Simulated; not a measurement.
# Sc on Al(111): change of the work function, part 5 of 6

Aim: the work function of Al(111) at several coverages of Sc (top site), and the dipole that each adsorbate carries.

Plane-wave DFT, LDA, built-in PAW.

So far, work function, upper face (eV): step 2 (the clean slab) 4.16; step 4 (adsorbate added, k-mesh 4×4×1, coverage 0.111 ML) 3.31; step 5 (adsorbate added, k-mesh 6×6×1, coverage 0.25 ML) 2.94; step 7 (the slab at 0.25 ML, atoms frozen) 2.94; step 8 (the substrate of the 0.25 ML cell alone) 4.27.

## 9. The adsorbate layer of the 0.25 ML cell alone

System of this step: Sc/Al(111), adsorbate layer alone, atoms held. The cell holds 1 atom: 1 Sc. Its edges and angles: a = 5.728 Å, b = 5.728 Å, c = 27.889 Å, α = 90.0°, β = 90.0°, γ = 60.0°. Vacuum lies along c.

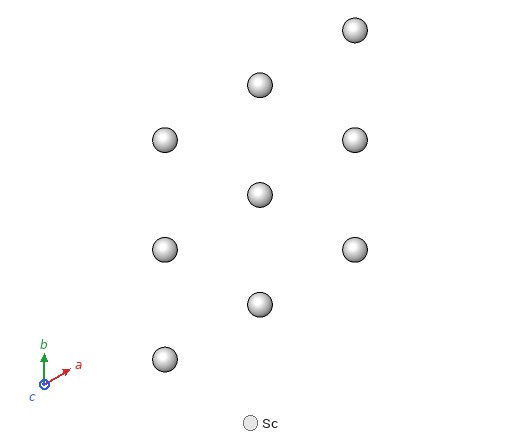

The cell of this step (scandium white). 2×2×1 cells are drawn. Some periodic images of atoms are drawn too.

The third part; a free layer of atoms may carry a moment, so spin is on.

Input file input.yaml:

```yaml
crystal:
  lattice:
    - [5.7275649276, 0.0, 0.0]
    - [2.8637824638, 4.9602167292, 0.0]
    - [0.0, 0.0, 27.8889911689]
  atoms:
    - { symbol: Sc, position: [0.0, 0.0, 0.6427316282], spin: 1.0 }
magnetization:
  spin_polarized: true
kpoints:
  mp_grid: { grid: [6, 6, 1] }
hamiltonian:
  xc: lda
scf:
  occupations: { method: fermi_dirac, width: 0.1 }
  convergence: { dr2_threshold: 1.0e-08 }
efield:
  axis: 3
  dipole_correction: true
  ramp_position: 0.97
  ramp_width: 0.06
output:
  write_potential: true
  write_density: true
  volumetric_format: npy
```

On the command line:

```bash
> dft run input.yaml --threads 4 --pin off --max-ram 6144MiB --backend cpu --events-out ev --progress --plain --runs-dir out
```

Numbers of over 12 decimals in the logs are rounded to 6 here.

What it wrote:

```text
[...]
Crystal: 1 atoms, lattice volume = 792.325 Å³
Basis set: ecut = 420 eV, 15549 PW (Γ)
Bands: 10, of which v1, the nominal top of the filled ones, is band 6 counted from 1 (5 counted from 0)
Symmetry: 12 space group operations
k-points: 7 of 36
[...]
Starting moments: Σ|m| = 1 μB on 1 of 1 site
[...]
SCF iter   1: F=—  HF=-2084.529984 eV  |F-HF|=—  |Δ(HF+E_count)|=         —  Δρ=7.90e-4 (↑7.90e-4 ↓5.00e-4)  dr2=1.22e-2  dr2_m=1.73e-3  M=1.101 μB ∫|m|=1.101 μB  β_m=1.00  ethr=1.11e-4  p=-0.000 e·Å  D=-6.57e-9 V/Å  ΔV_dip=0.00 eV  dr2_dipole=2.41e-12  V_vac-E_F(+/−)=3.80/3.80 eV  ⟨swp⟩=1.8  Hψ=2380  notcnv=0
[...]
automatic band count: the SCF goes on with 14 bands, as 10 were too few: the levels above may hold too much charge
[...]
SCF iter   2: F=—  HF=-2084.537289 eV  |F-HF|=—  |Δ(HF+E_count)|=   7.30e-3  Δρ=4.70e-4 (↑4.70e-4 ↓3.55e-4)  dr2=9.33e-3  dr2_m=1.75e-4  M=1.138 μB ∫|m|=1.138 μB  β_m=1.00  ethr=1.10e-4  p=0.000 e·Å  D=3.44e-7 V/Å  ΔV_dip=-0.00 eV  dr2_dipole=9.73e-13  V_vac-E_F(+/−)=3.80/3.80 eV  ⟨swp⟩=1.1  Hψ=197  notcnv=0  κ⁻¹=1.0e0(r=1)
density mixer auto → broyden: no gap read (density of states about μ 3.15 of a free-electron gas's, 28 screened modes)
SCF iter   3: F=—  HF=-2084.545731 eV  |F-HF|=—  |Δ(HF+E_count)|=   8.44e-3  Δρ=3.09e-4 (↑3.09e-4 ↓2.40e-4)  dr2=2.06e-3  dr2_m=1.54e-4  M=1.164 μB ∫|m|=1.165 μB  β_m=1.00  ethr=8.48e-5  p=0.000 e·Å  D=7.05e-7 V/Å  ΔV_dip=-0.00 eV  dr2_dipole=1.48e-12  V_vac-E_F(+/−)=3.74/3.74 eV  ⟨swp⟩=2.4  Hψ=281  notcnv=0  κ⁻¹=1.4e-1(r=2)
[...]
SCF iter  16: F=-2084.548469 eV  HF=-2084.548469 eV  |F-HF|=4.46e-11  |Δ(HF+E_count)|=  9.09e-12  Δρ=1.01e-7 (↑1.01e-7 ↓2.48e-8)  dr2=9.32e-11  dr2_m=2.10e-11  M=1.185 μB ∫|m|=1.185 μB  ethr=2.26e-12  p=0.000 e·Å  D=1.71e-9 V/Å  ΔV_dip=-0.00 eV  dr2_dipole=3.11e-14  V_vac-E_F(+/−)=3.70/3.70 eV  ⟨swp⟩=1.0  Hψ=448  notcnv=0
SCF 1 converged in 16 iterations: F = -2084.548469 eV  dr2 = 9.32e-11
[...]
the search or the solves at the SCF's close seem to have found levels that the self-consistency loop had missed (the run counts 1). By its estimate they hold under 1e-12 electrons; where the run keeps them, the occupations were computed again with them
this state was not tested for a lower state beside it, because the mixer in use, unlike msr1, does not test its closes by its own steps (another_mixer; see scf.mixing.algorithm and scf.lower_state_search)
SCF converged after 16 iterations
Magnetization: 1.1848 μB (6.0924 up, 4.9076 down)
Absolute magnetization: 1.1850 μB (∫|ρ↑−ρ↓|, with the PAW one-centre terms)
[...]
Per-site moments (μB) at R_I (Å): [(1.162090, 2.362621)]
Free energy (F): -2084.548469 eV
[...]
Internal energy: -2084.275370 eV  (E = F + TS)
E sigma→0 (E₀):  -2084.411919 eV
Entropy (-TS):   -0.273098 eV (-273.098 meV/atom)
Fermi energy:    -3.195136 eV
Dipole field:    D = 0.000000 V/Å  (p = 0.000001 e·Å, saw-weighted, corrected)
Work function:   Φ+ = 3.6991 eV   Φ− = 3.6991 eV
[...]
--- Band table (eV; the first three rows and the last of 14) ---
  k-point 0 ↑: bands = [... 2 lower, -33.1443, -33.1443, -4.6282, -3.1374, -3.0831, -3.0831, -3.0020, -3.0020, ... 4 higher]
  k-point 1 ↑: bands = [... 2 lower, -33.1443, -33.1443, -4.4749, -3.1290, -3.0983, -3.0489, -3.0375, -3.0076, ... 4 higher]
  k-point 2 ↑: bands = [... 2 lower, -33.1444, -33.1443, -4.0712, -3.1401, -3.0947, -3.0676, -3.0188, -2.9748, ... 4 higher]
  k-point 6 ↓: bands = [... 2 lower, -32.3647, -32.3390, -3.1159, -2.4711, -2.4711, -2.3847, -2.3847, -2.2583, ... 4 higher]
```

The job ended after 6.6 s (4 threads of Arm Neoverse V2, shared host; peak memory 0.89 GiB).

This step gave:

* energy at zero smearing: -2084.4119 eV
* total moment: 1.185 μB
* site moments: 1.162 μB
* work function, upper face: 3.699 eV
* dipole along the normal: 5.29e-7 e·Å

Site moment by atom:

```csv
atom,site moment (μB)
Sc1,1.16
```

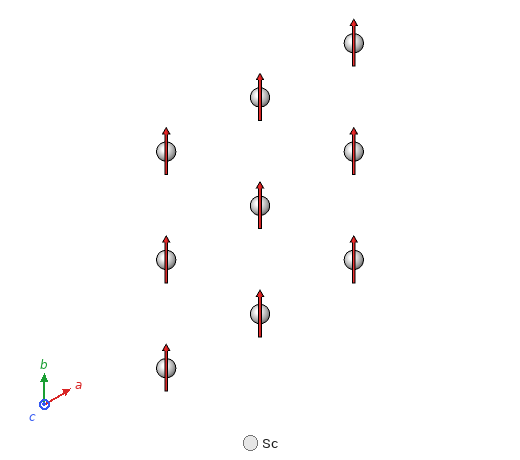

Site moment as arrows, the longest 1.16 μB. Up and down stand for the sign. Arrows give size and sign along the axis of quantisation, drawn up and down the page. 2×2×1 cells are drawn. Some periodic images of atoms are drawn too.

The free layer carries a moment of 1.2 μB a cell.

## 10. Density difference at 0.25 ML

This step: plane-wave DFT, LDA, built-in PAW; density difference on adsorption.

The densities of the parts are taken from that of the whole and averaged over planes; the first moment of what is left gives the step in the potential.

This step gave:

* largest charge moved: 0.007693 e/Å²
* potential step from the moved charge: -1.298 eV

The electron density difference oscillates, so the rows of the table below give means over windows of 2 Å about each position, cut where the curve ends. Its maxima inside the range that stand out by 2 % of the span (Å: e/Å³): 8.4: 3.1e-4, 12.1: 6.2e-4, 14.1: 0.00142, 17.1: 0.00769, 17.9: 0.00722. Its minima: 11.2: -4.7e-4, 13.1: -8.7e-4, 15.5: -0.00525, 17.6: 0.00470, 19.0: -0.00642.

Planar mean, whole system less its parts. Table of electron density difference by z; means over each step:

| z (Å) | electron density difference (e/Å³) |
| --- | --- |
| 2 | -3.3e-8 |
| 4 | -2.1e-6 |
| 6 | -5.8e-5 |
| 8 | 8.0e-5 |
| 10 | -1.7e-5 |
| 12 | -1.4e-5 |
| 14 | -2.2e-4 |
| 16 | -1.2e-5 |
| 18 | 0.00314 |
| 20 | -0.00284 |
| 22 | -5.6e-5 |
| 24 | 3.5e-7 |

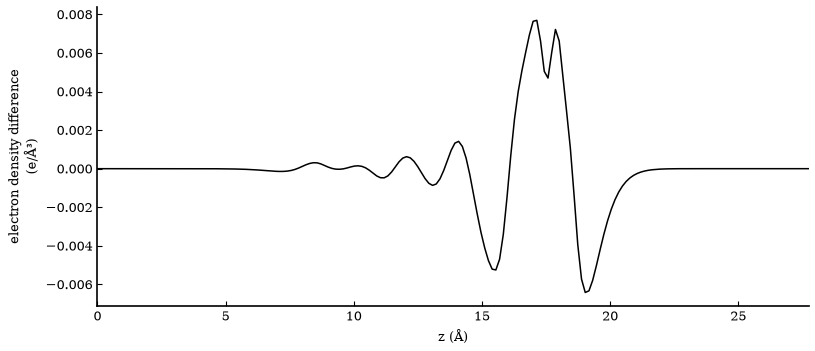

Electron density difference, plotted against z.

Planar mean, whole system less its parts. Electrons moved below z against z:

```
z (Å)  electrons moved below z (e/Å²)
  2.5                         -2.5e-8
  5.0                         -4.9e-6
  7.5                         -1.9e-4
 10.0                          7.4e-5
 12.5                          2.0e-4
 15.0                         -7.1e-4
 17.5                         0.00317
 20.0                          9.6e-4
 22.5                         -4.1e-7
```

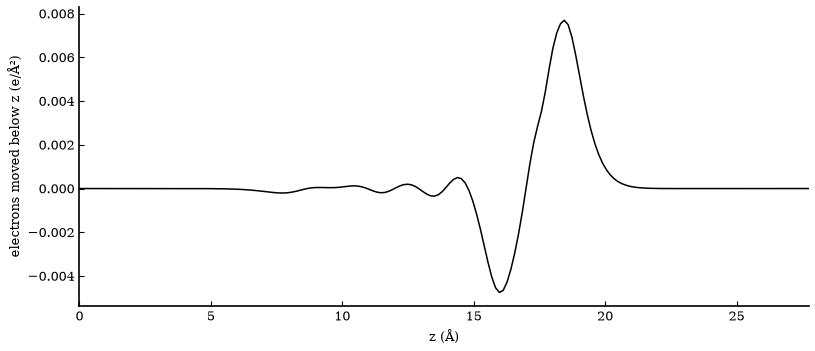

Electrons moved below z, plotted against z.

## 11. Varying the input

This step: plane-wave DFT, LDA, built-in PAW.

System of this step: Sc/Al(111). The cell holds 17 atoms: 16 Al and 1 Sc. Cell: a = 5.728 Å, b = 5.728 Å, c = 27.889 Å, α = 90.0°, β = 90.0°, γ = 60.0°. Vacuum lies along c.

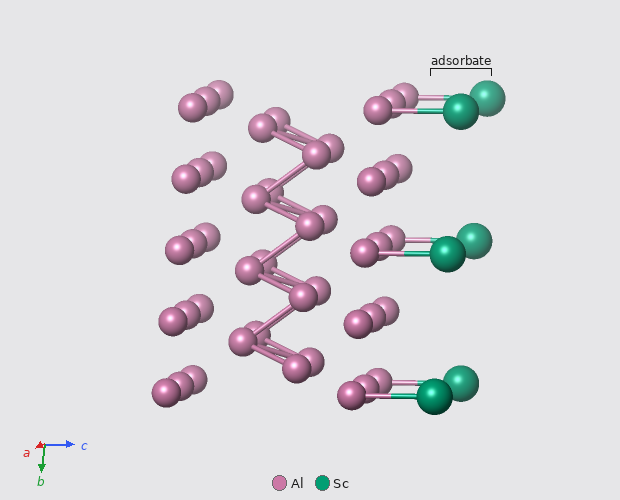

The cell of this step (aluminium pink, scandium teal). 1×2×1 cells are drawn. Some periodic images of atoms are drawn too.

An input spoilt on purpose, to show how the run answers: it repeats the earlier run at 0.25 ML with scf.occupations from method: fermi_dirac, width: 0.1 to method: fermi_dirac, width: 1.0, and scf.max_iter set to 100; its output block differs too.

Input file input.yaml:

```yaml
crystal:
  lattice:
    - [5.7275649276, 0.0, 0.0]
    - [2.8637824638, 4.9602167292, 0.0]
    - [0.0, 0.0, 27.8889911689]
  atoms:
    - { symbol: Al, position: [0.0, 0.0, 0.3227079798] }
    - { symbol: Al, position: [0.1666666667, 0.1666666667, 0.4065499724] }
    - { symbol: Al, position: [0.3333333333, 0.3333333333, 0.4863217039] }
    - { symbol: Al, position: [0.0, 0.0, 0.567732661] }
    - { symbol: Al, position: [0.0, 0.5, 0.3227079798] }
    - { symbol: Al, position: [0.1666666667, 0.6666666667, 0.4065499724] }
    - { symbol: Al, position: [0.3333333333, 0.8333333333, 0.4863217039] }
    - { symbol: Al, position: [0.0, 0.5, 0.567732661] }
    - { symbol: Al, position: [0.5, 0.0, 0.3227079798] }
    - { symbol: Al, position: [0.6666666667, 0.1666666667, 0.4065499724] }
    - { symbol: Al, position: [0.8333333333, 0.3333333333, 0.4863217039] }
    - { symbol: Al, position: [0.5, 0.0, 0.567732661] }
    - { symbol: Al, position: [0.5, 0.5, 0.3227079798] }
    - { symbol: Al, position: [0.6666666667, 0.6666666667, 0.4065499724] }
    - { symbol: Al, position: [0.8333333333, 0.8333333333, 0.4863217039] }
    - { symbol: Al, position: [0.5, 0.5, 0.567732661] }
    - { symbol: Sc, position: [0.0, 0.0, 0.6772920202] }
kpoints:
  mp_grid: { grid: [6, 6, 1] }
hamiltonian:
  xc: lda
scf:
  occupations: { method: fermi_dirac, width: 1.0 }
  convergence: { dr2_threshold: 1.0e-08 }
  max_iter: 100
efield:
  axis: 3
  dipole_correction: true
  ramp_position: 0.97
  ramp_width: 0.06
relax:
  f_tol: 0.02
  max_steps: 60
  constraints: [{ sites: [0, 1, 4, 5, 8, 9, 12, 13] }]
output:
  bader: true
  dos: { projected: true, e_range: [-8, 4] }
  write_potential: true
  write_density: true
  volumetric_format: npy
```

What it wrote:

```text
[...]
band count auto-derived: 113 (N_el = 59.0; filled up to band 30; 47 by the electrons, moments and atoms)
[...]
Crystal: 17 atoms, lattice volume = 792.325 Å³
Basis set: ecut = 420 eV, 15549 PW (Γ)
Bands: 113, of which v1, the nominal top of the filled ones, is band 30 counted from 1 (29 counted from 0)
Symmetry: 6 space group operations
[...]
k-points: 7 of 36 (time reversal used)
[...]
SCF iter   1: F=—  HF=-10306.928011 eV  |F-HF|=—  |Δ(HF+E_count)|=         —  Δρ=3.50e-2  dr2=9.60e1  ethr=1.77e-3  p=0.261 e·Å  D=5.97e-2 V/Å  ΔV_dip=-1.67 eV  dr2_dipole=4.34e1  V_vac-E_F(+/−)=3.02/4.68 eV  ⟨swp⟩=12.1  Hψ=6219  notcnv=0
[...]
SCF iter  10: F=-10304.615583 eV  HF=-10304.615583 eV  |F-HF|=1.10e-9  |Δ(HF+E_count)|=   2.72e-6  Δρ=3.55e-7  dr2=1.48e-9  ethr=1.69e-11  p=0.050 e·Å  D=1.15e-2 V/Å  ΔV_dip=-0.32 eV  dr2_dipole=4.06e-10  V_vac-E_F(+/−)=4.91/5.23 eV  ⟨swp⟩=21.3  Hψ=8556  notcnv=0
WARN: efield: at this solve's end the planar-averaged density reaches 1.31e-4 e/Å³ inside the ramp window [0.9341, 0.0659] (bound 1e-5 e/Å³); the window's nearer edge stands 7.16 Å from this solve's nearest atom along the axis. Its work functions, free energy, forces, stress, dipole, levels and responses can be off, and this figure does not tell by how much. The cell may have no vacuum along `efield.axis`. A short vacuum, a low `basis.ecutwfc` or `basis.ecutrho_ratio` and negative occupations (`scf.occupations.method`) can put density there. See the manual's quickstart, § The vacuum guard
SCF 1 converged in 10 iterations: F = -10304.615583 eV  dr2 = 1.48e-9
[...]
relax step   1: F+E_penalty+E_count = -10304.61558274 eV  Δ(F+E_penalty+E_count) = +0.000e0 eV  max|allowed force component| = 5.955e-1 eV/Å  Δτ_max = 0.0000 Å  (10 SCF iters, accepted)
[...]
SCF iter   7: F=-10304.849611 eV  HF=-10304.849611 eV  |F-HF|=1.16e-9  |Δ(HF+E_count)|=   1.07e-7  Δρ=9.57e-7  dr2=9.27e-9  ethr=1.69e-11  p=0.049 e·Å  D=1.13e-2 V/Å  ΔV_dip=-0.31 eV  dr2_dipole=3.73e-11  V_vac-E_F(+/−)=4.91/5.23 eV  ⟨swp⟩=12.0  Hψ=7517  notcnv=0
[...]
SCF 2 converged in 7 iterations: F = -10304.849611 eV  dr2 = 9.27e-9
relax step   2: F+E_penalty+E_count = -10304.84961132 eV  Δ(F+E_penalty+E_count) = -2.340e-1 eV  max|allowed force component| = 5.972e-1 eV/Å  Δτ_max = 0.1946 Å  (7 SCF iters, accepted)
[...]
SCF iter   8: F=-10304.982536 eV  HF=-10304.982536 eV  |F-HF|=1.78e-9  |Δ(HF+E_count)|=   1.65e-8  Δρ=4.07e-7  dr2=3.42e-9  ethr=1.92e-12  p=0.047 e·Å  D=1.07e-2 V/Å  ΔV_dip=-0.30 eV  dr2_dipole=3.75e-10  V_vac-E_F(+/−)=4.93/5.23 eV  ⟨swp⟩=11.3  Hψ=6250  notcnv=0
[...]
SCF 3 converged in 8 iterations: F = -10304.982536 eV  dr2 = 3.42e-9
relax step   3: F+E_penalty+E_count = -10304.98253616 eV  Δ(F+E_penalty+E_count) = -1.329e-1 eV  max|allowed force component| = 2.204e-1 eV/Å  Δτ_max = 0.1949 Å  (8 SCF iters, accepted)
[...]
relax step   4: F+E_penalty+E_count = -10305.06816913 eV  Δ(F+E_penalty+E_count) = -8.563e-2 eV  max|allowed force component| = 1.506e-1 eV/Å  Δτ_max = 0.1936 Å  (8 SCF iters, accepted)
[...]
relax step   5: F+E_penalty+E_count = -10305.09912385 eV  Δ(F+E_penalty+E_count) = -3.095e-2 eV  max|allowed force component| = 6.221e-2 eV/Å  Δτ_max = 0.1689 Å  (8 SCF iters, accepted)
[...]
relax step   6: F+E_penalty+E_count = -10305.10146723 eV  Δ(F+E_penalty+E_count) = -2.343e-3 eV  max|allowed force component| = 2.359e-2 eV/Å  Δτ_max = 0.0327 Å  (7 SCF iters, accepted)
SCF iter   1: F=—  HF=-10305.101488 eV  |F-HF|=—  |Δ(HF+E_count)|=         —  Δρ=8.36e-5  dr2=6.65e-4  ethr=2.04e-6  p=0.041 e·Å  D=9.47e-3 V/Å  ΔV_dip=-0.26 eV  dr2_dipole=1.70e-4  V_vac-E_F(+/−)=4.96/5.23 eV  ⟨swp⟩=2.0  Hψ=1614  notcnv=0
[...]
SCF iter   5: F=-10305.101524 eV  HF=-10305.101524 eV  |F-HF|=1.48e-9  |Δ(HF+E_count)|=   9.44e-9  Δρ=6.21e-7  dr2=3.93e-9  ethr=1.69e-11  p=0.041 e·Å  D=9.46e-3 V/Å  ΔV_dip=-0.26 eV  dr2_dipole=9.22e-11  V_vac-E_F(+/−)=4.96/5.23 eV  ⟨swp⟩=7.0  Hψ=5779  notcnv=0
[...]
SCF 7 converged in 5 iterations: F = -10305.101524 eV  dr2 = 3.93e-9
relax step   7: F+E_penalty+E_count = -10305.10152428 eV  Δ(F+E_penalty+E_count) = -5.705e-5 eV  max|allowed force component| = 3.796e-3 eV/Å  Δτ_max = 0.0043 Å  (5 SCF iters, accepted)
[...]
SCF converged after 5 iterations
Free energy (F): -10305.101524 eV
[...]
Internal energy: -10275.961362 eV  (E = F + TS)
E sigma→0 (E₀):  -10290.531443 eV
Entropy (-TS):   -29.140162 eV (-1714.127 meV/atom)
Fermi energy:    -0.141907 eV
Dipole field:    D = 0.009465 V/Å  (p = 0.041444 e·Å, saw-weighted, corrected)
Work function:   Φ+ = 4.9617 eV (in doubt: plateau slope 3.8e-2 eV/Å)   Φ− = 5.2307 eV (in doubt: plateau slope 2.9e-2 eV/Å)
[...]
Vacuum region:   at the solve's end the planar-averaged density reaches 1.21e-4 e/Å³ inside the ramp window [0.9341, 0.0659] (bound 1e-5 e/Å³)
[...]
--- Forces (eV/Å), atoms counted from 1 ---
  atom   1  Al    -0.00000000    -0.00000000    -0.06655674
  atom   2  Al     0.06667625     0.03849555     0.15403584
  atom   3  Al     0.00000000     0.00000000     0.00089690
  atom   4  Al    -0.00000000     0.00000000    -0.00379617
  atom   5  Al    -0.00561794     0.00324352    -0.08999232
  atom   6  Al     0.00000000    -0.07699110     0.15403584
  atom   7  Al     0.00020767    -0.00011990     0.00030937
  atom   8  Al    -0.00005599     0.00003233     0.00009331
  atom   9  Al    -0.00000000    -0.00648704    -0.08999232
  atom  10  Al    -0.06667625     0.03849555     0.15403584
  atom  11  Al    -0.00000000     0.00023979     0.00030937
  atom  12  Al    -0.00000000    -0.00006465     0.00009331
  atom  13  Al     0.00561794     0.00324352    -0.08999232
  atom  14  Al    -0.00000000    -0.00000000    -0.12640987
  atom  15  Al    -0.00020767    -0.00011990     0.00030937
  atom  16  Al     0.00005599     0.00003233     0.00009331
  atom  17  Sc    -0.00000000     0.00000000     0.00174781
  max |Σ_I F_I| component: 7.79e-4 eV/Å
--- Band table (eV; the first three rows and the last of 7) ---
  k-point 0: bands = [... 26 lower, -2.0536, -1.3164, -0.5778, -0.5013, -0.5013, -0.3323, -0.3323, -0.2395, ... 79 higher]
  k-point 1: bands = [... 26 lower, -1.3470, -1.1387, -1.0132, -0.9669, -0.3237, 0.2178, 0.4675, 0.5224, ... 79 higher]
  k-point 2: bands = [... 26 lower, -0.6369, -0.3369, 0.0756, 0.1022, 0.5226, 0.6029, 0.6806, 1.0061, ... 79 higher]
  k-point 6: bands = [... 26 lower, -0.6447, -0.0929, 0.5228, 0.5545, 0.6287, 1.1369, 1.1722, 1.3543, ... 79 higher]
--- Relaxed structure (7 steps of the walk, 7 accepted, 0 SCFs on fresh bases) ---
  F+E_penalty+E_count = -10305.10152428 eV   max|allowed force component| = 3.796e-3 eV/Å
  atoms:
    - { symbol: Al, position: [0.0, 0.0, 0.322708] }
    - { symbol: Al, position: [0.166667, 0.166667, 0.4065499724] }
    - { symbol: Al, position: [0.333333, 0.333333, 0.498673] }
    - { symbol: Al, position: [-1.8497790118663683e-18, 0, 0.562600] }
    - { symbol: Al, position: [0.0, 0.5, 0.322708] }
    - { symbol: Al, position: [0.166667, 0.666667, 0.4065499724] }
    - { symbol: Al, position: [0.344026, 0.827987, 0.489595] }
    - { symbol: Al, position: [-0.00140228, 0.500701, 0.588220] }
    - { symbol: Al, position: [0.5, 0.0, 0.322708] }
    - { symbol: Al, position: [0.666667, 0.166667, 0.4065499724] }
    - { symbol: Al, position: [0.827987, 0.344026, 0.489595] }
    - { symbol: Al, position: [0.500701, -0.00140228, 0.588220] }
    - { symbol: Al, position: [0.5, 0.5, 0.322708] }
    - { symbol: Al, position: [0.666667, 0.666667, 0.4065499724] }
    - { symbol: Al, position: [0.827987, 0.827987, 0.489595] }
    - { symbol: Al, position: [0.500701, 0.500701, 0.588220] }
    - { symbol: Sc, position: [-6.8599251119266745e-18, 0, 0.658258] }
--- Bader charges: 17 sites ---
  site symbol  charge [e]  shift [e]
     0     Al      0.0146     0.0000
     1     Al     -0.0175     0.0000
     2     Al      0.0178     0.0000
     3     Al     -0.3106     0.0004
     4     Al      0.0147     0.0000
     5     Al     -0.0175     0.0000
     6     Al     -0.0025     0.0000
     7     Al     -0.1113     0.0000
     8     Al      0.0147     0.0000
     9     Al     -0.0175     0.0000
    10     Al     -0.0025     0.0000
    11     Al     -0.1113     0.0000
    12     Al      0.0147     0.0000
    13     Al      0.0016     0.0000
    14     Al     -0.0025     0.0000
    15     Al     -0.1113     0.0000
    16     Sc      0.6265     0.0003
  estimated error of the sums over rays = 4.7e-4 e
```

Elapsed: 1.8 min, on 4 threads; peak memory 2.1 GiB; 7.2 min of CPU time.

```csv
quantity,this run,earlier run,difference
"work function, upper face (eV)",4.962,2.938,2.0
"work function, lower face (eV)",5.231,4.187,1.0
dipole along the normal (e·Å),0.04144,0.1960,-0.15
```

What moves beyond 0.01 in its unit (for the dipole 0.5 % and 5e-5 e·Å): work function, upper face (+2.02 eV), dipole along the normal (-0.155 e·Å) and work function, lower face (+1.04 eV).

With this change the program also warns of density in the ramp of the sawtooth; these numbers are not the system's.

(Continued in part 6 of 6.)

[Logs are printed without paths, hosts, clocks, repeated set-up lines and the standing remarks that a program may print on its own settings, such as how far it seeks lower states.]

[Hosts, paths, dates, database ids (printed as entryN), source tags and the programs' standing remarks are cut or masked in the printed files.]

[Maps of the electrostatic potential energy from the program leave out the sawtooth potential of an applied field or a dipole correction, so their vacuum need not be flat; planar profiles and work functions include it.]
